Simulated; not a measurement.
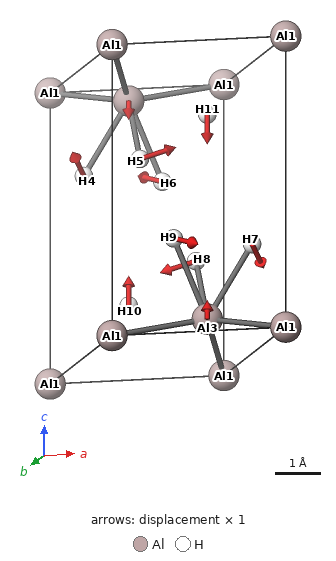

A relaxation of solid Al3H8 (a generated structure, set up in P-3) (coarse preliminary run). The starting structure is drawn; red arrows show the displacements (the part carried along by the change of the cell is left out), at their true length.

The picture is a ball-and-stick view of the cell of the calculation, seen from a free direction.

Level of theory: DFT PBE, scalar-relativistic, plane waves, PAW.

The input:
```yaml
crystal:
  lattice:
    - [3.9723659, 0.0, 0.0]
    - [-1.98618295, 3.44016978, 0.0]
    - [0.0, 0.0, 6.8681996]
  atoms:
    - { symbol: Al, position: [0.0, 0.0, 0.0] }
    - { symbol: Al, position: [0.33333333, 0.66666667, 0.90726653] }
    - { symbol: Al, position: [0.66666667, 0.33333333, 0.09273347] }
    - { symbol: H, position: [0.0879956, 0.70193342, 0.66249823] }
    - { symbol: H, position: [0.29806658, 0.38606218, 0.66249823] }
    - { symbol: H, position: [0.61393782, 0.9120044, 0.66249823] }
    - { symbol: H, position: [0.9120044, 0.29806658, 0.33750177] }
    - { symbol: H, position: [0.70193342, 0.61393782, 0.33750177] }
    - { symbol: H, position: [0.38606218, 0.0879956, 0.33750177] }
    - { symbol: H, position: [0.33333333, 0.66666667, 0.20431983] }
    - { symbol: H, position: [0.66666667, 0.33333333, 0.79568017] }
basis:
  ecutwfc: 420
kpoints:
  mp_grid: { grid: [6, 6, 4] }
hamiltonian:
  xc: pbe
scf:
  occupations: { method: gaussian, width: 0.1 }
  lower_state_search: "off"
output:
  forces: true
  stress: true
  eigenvalues: true
relax:
  adjacent_minimum: "off"
  f_tol: 0.04
  max_steps: 70
  cell: { stress_tol: 0.4 }
```

Command:
```bash
dft run input.yaml --threads 1 --pin off --max-ram 2560MiB --backend cpu --events-out ev --progress --plain --runs-dir out
```

Question: Atoms of which element are displaced furthest, and by how much?

Answer: Hydrogen: up to 0.90 Å, against 0.45 Å for aluminium.

Question: What happened in the run?

Answer: The largest moves relative to the cell, 0.90 Å, are those of H4, H5, H6, H7, H8 and H9. H8 goes roughly along [−3 −1 −1]. By element the largest moves are H 0.90 Å, Al 0.45 Å. Cell: a = b 3.972 → 4.487 Å (+13.0 %), c 6.868 → 6.841 Å (−0.4 %). Volume +27.1 %. Near-neighbour distances that change, for instance: Al2–H10 2.040 → 3.194 Å, Al1–Al2 2.380 → 2.810 Å, Al2–H4 1.983 → 1.728 Å. The space group stays P-3 (No. 147). After 16 accepted moves (18 points after the start) the energy has fallen by 6.403 eV per cell of the calculation. The largest force component goes from 3.4 to 0.018 eV/Å. The pressure goes from 7.01 to 0.33 GPa. The line search rejected the trial step at point 13 of the run, counted from 0. The SCF was repeated once at an unchanged geometry on a basis and grid sized afresh for the cell, which shifted the energy by 63.1 meV per cell of the calculation at most.

Timing: the PBE cell relaxation behind this (11 atoms in its input) took 62 s (wall time) on one thread of Intel Xeon at 2.7 GHz, with a peak memory of 0.4 GiB. The host was shared, so the time is rough. The program was a development build.
